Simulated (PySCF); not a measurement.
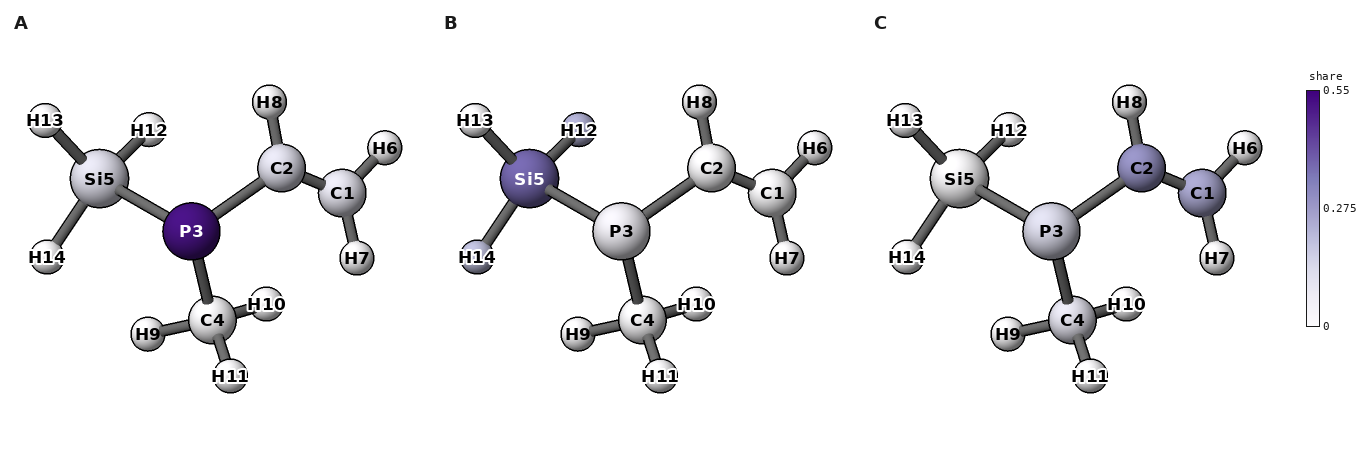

Each panel colours the atoms by their Löwdin share in one orbital (up to four of the largest shares; other atoms are shown as zero). Geometry: a distorted geometry made from a computed GFN2-xTB structure, not a minimum. Level of theory: B3LYP/def2-SVPD (PySCF 2.14.0).

**The panels show the HOMO−2, HOMO, LUMO, in some order. Which is which?**

A: HOMO, −6.27 eV; P3 0.51, Si5 0.10, C2 0.10, C1 0.09
B: LUMO, −0.83 eV; Si5 0.38, H12 0.23, H14 0.19, P3 0.05
C: HOMO−2, −8.42 eV; C2 0.29, C1 0.25, P3 0.13, C4 0.10

Run time: the TDDFT B3LYP/def2-SVPD run behind this (14 atoms in its input) took 48 s (wall time) on one thread (processor not recorded).
